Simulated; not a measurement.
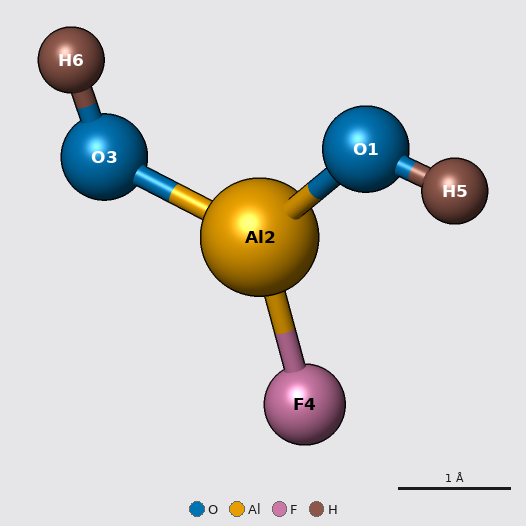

Numbered structure. The geometry was computed by an optimisation with PBE0-D4/def2-TZVP. No frequency run is at hand to confirm it as a minimum.

What are the angles Al2–O1–H5, O1–Al2–O3, O1–Al2–F4, O3–Al2–F4, Al2–O3–H6?

```
    angle  degrees
Al2–O1–H5    123.6
O1–Al2–O3    121.2
O1–Al2–F4    120.9
O3–Al2–F4    117.9
Al2–O3–H6    122.5
```

The PBE0-D4/def2-TZVP relaxation behind this (6 atoms in its input) took 48 s on 2 threads of AMD EPYC 7R13. The host was shared, so the time is rough. The program was a development build.
